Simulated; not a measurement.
Fr²⁺ (Z = 87, 85 electrons); electrons: [Xe] 4f14 5d10 6s2 6p5 (high spin). Level of theory: scalar-relativistic Kohn-Sham, BLYP, spin-polarised, spherical densities, point nucleus. Computed with the in-house radial solver.

```
Z 87
configuration [Hg] 6p5
relativity scalar-relativistic
functional b88,lyp
spin polarised
nucleus point
c 137.035999084
```

Wanted: the radial spin density.

The curve integrates to 1 unpaired electron, held by 6p (+1). Its largest value, 0.667 electrons/bohr, lies near r = 1.9 bohr. Regions of the opposite sign are negligible.

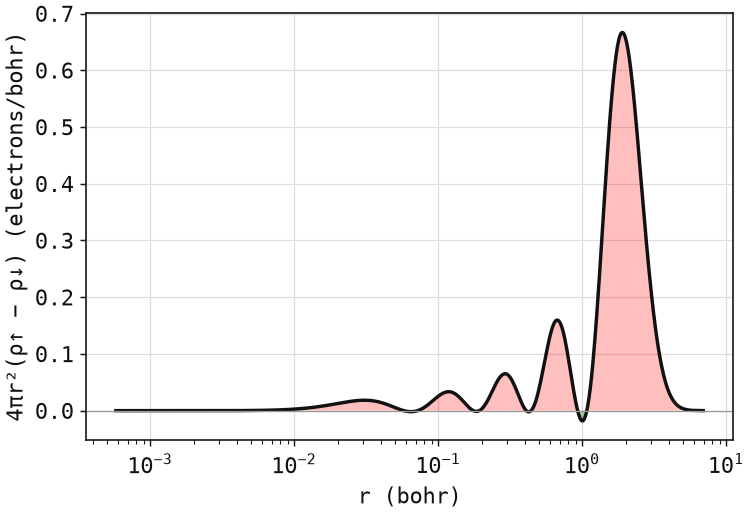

Time and hardware: the run behind this took 0.33 s (wall time) on one thread (processor not recorded).
